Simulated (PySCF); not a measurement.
## Electronic structure of C$_{4}$H$_{9}$PS in real space

```xyz
15

C    -1.8236    0.2913   -0.3718
C    -0.4463   -0.3462   -0.3555
C     0.7019    0.5614   -0.8508
P     1.8076   -0.1148    0.4751
S     3.0476    0.9342    1.5138
C     0.1236   -0.6322    1.0517
H    -2.1231    0.5211   -1.3922
H    -1.8255    1.2141    0.2048
H    -2.5587   -0.3858    0.0582
H    -0.4642   -1.2691   -0.9400
H     1.0001    0.4518   -1.8917
H     0.4999    1.6154   -0.6452
H     2.3097   -1.2844   -0.1082
H    -0.2386    0.0898    1.7877
H    -0.0148   -1.6385    1.4421
```

Geometry: GFN2-xTB.

All numbers below come from CAM-B3LYP/def2-SVPD, SCF density, gas phase in PySCF.

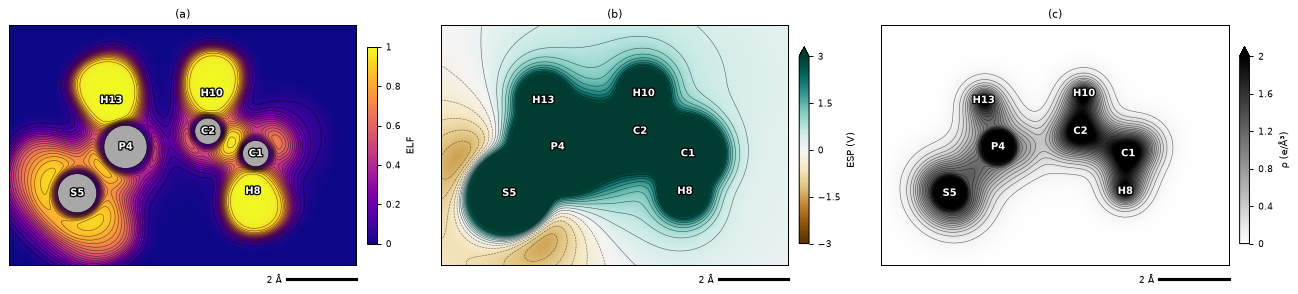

Figure 1. (a) ELF; (b) electrostatic potential; (c) electron density on the plane of atoms C1, C2 and H10. Grey discs cover the atomic cores in the ELF map.

Q: What does the map show?

A: Atoms in the plane: C, P, S and H. C–C (1.52 Å): ρ at the midpoint is about 1.7 e/Å³; the ELF peaks at about 0.95 between the atoms, as expected for localised, covalent bonding. P–S (1.93 Å): the density is about 1.2 e/Å³ at the midpoint; the ELF peaks at about 0.90 between the atoms; a covalent bond. C–H (1.09 Å): ρ is about 1.9 e/Å³ halfway; the ELF climbs to about 1 towards the hydrogen, as it does in any bond to H: an ordinary covalent bond to hydrogen. P–H (1.40 Å): the density is about 1.1 e/Å³ at the midpoint; the ELF climbs to about 1 towards the hydrogen. The ELF also peaks beside S5, away from the bonds: lone-pair regions. In this plane, outside the dense part of the molecule, the potential is most negative (−1.5 V) near S5.

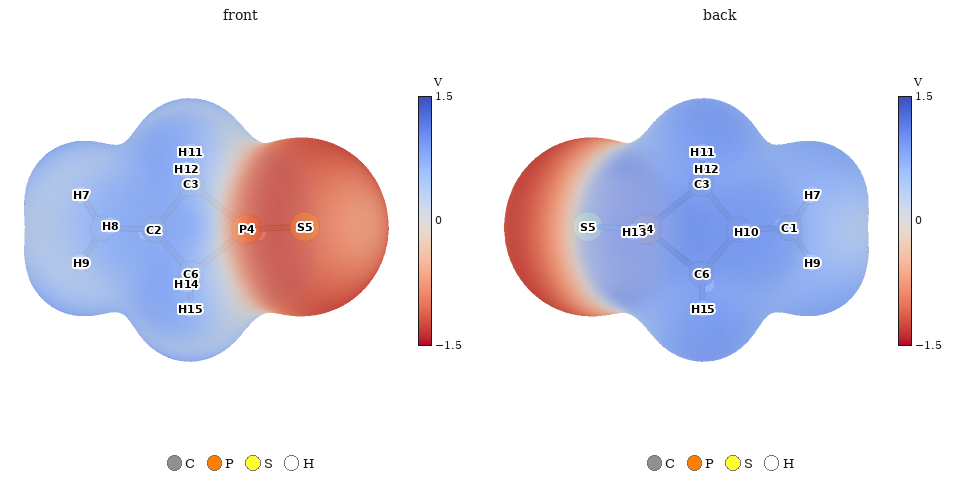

Figure 2. The electrostatic potential painted on the density surface at 0.001 e/bohr³, seen from the front and from behind; the colour scale runs from red (negative) to blue (positive).

Q: Where is the surface potential most negative and most positive?

A: The most negative region (about −1.3 V) lies over S5, the most positive (about +1.0 V) over C3, C6, H10 and H13.

Cost: the TDDFT CAM-B3LYP/def2-SVPD run behind this (15 atoms in its input) took 39 s on one thread of Arm Neoverse V1, with a peak memory of 0.92 GiB. The host was shared with other jobs.
